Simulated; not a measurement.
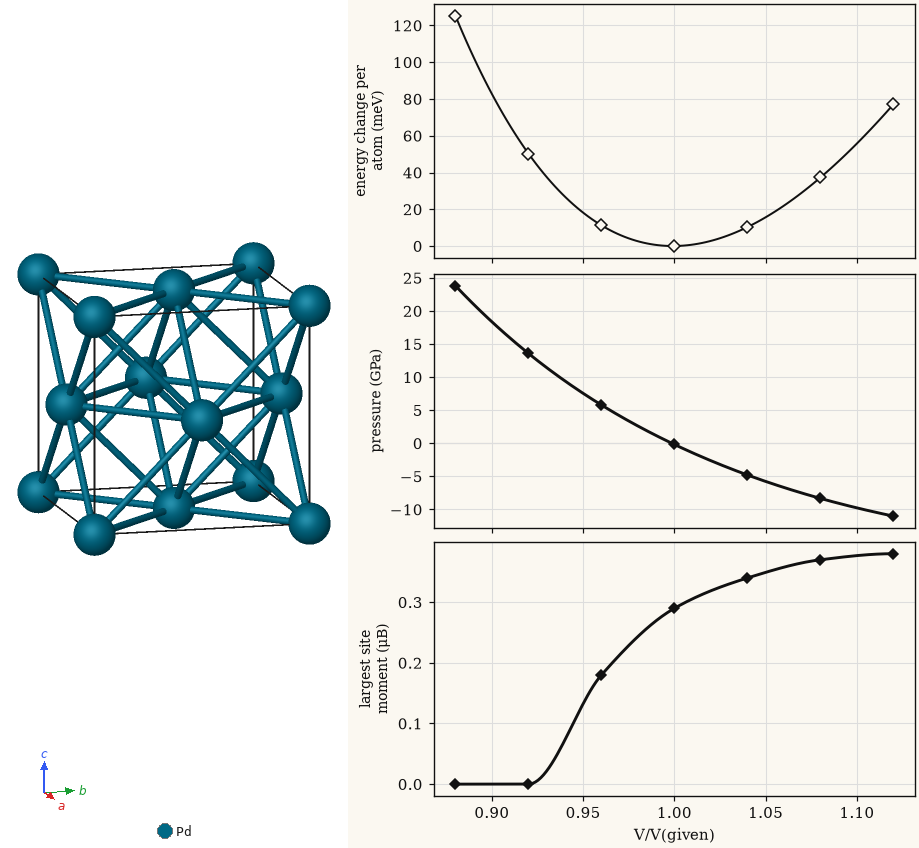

Method: plane-wave DFT, scalar-relativistic PAW made under PBE with cores redone for the functional, no dispersion; the given relaxed cell is scaled uniformly, energy at zero smearing counts from the unscaled cell, pressure at the given Fermi-Dirac smearing is positive in compression. Level: BLYP, spin-polarised.

- wave cutoff: 420 eV
- smearing width: 0.05 eV
- k mesh: 22×22×22

Cell as given: a = 2.851 Å, b = 2.851 Å, c = 2.851 Å, α = 60.00°, β = 60.00°, γ = 60.00°; 1 atom.

Caption: Energy change per atom, pressure and largest site moment against V/V(given) for Pd, space group Fm-3m (No. 225). The conventional cell is drawn beside the plot.

V(given) is 16.38 Å³/atom.

A third-order Birch–Murnaghan fit gives V0 = 16.37 Å³/atom, B0 = 132 GPa and B′ = 5.4. The energy change per atom is 125 meV at V/V(given) 0.88 and 77 meV at 1.12; the lowest computed point is at V/V(given) 1.00 (0 meV). The pressure falls from 23.82 GPa at V/V(given) 0.88 to −11.01 GPa at 1.12, and changes sign near 1.00. The largest site moment rises from 0.00 μB at V/V(given) 0.88 to 0.38 μB at 1.12; the moment is lost at 0.88 and 0.92.

Time and hardware: 7 timed runs behind this (BLYP equation of state) needed 11 to 79 s of wall time each (median 12 s), on one thread (processor not recorded). The program was a development build.
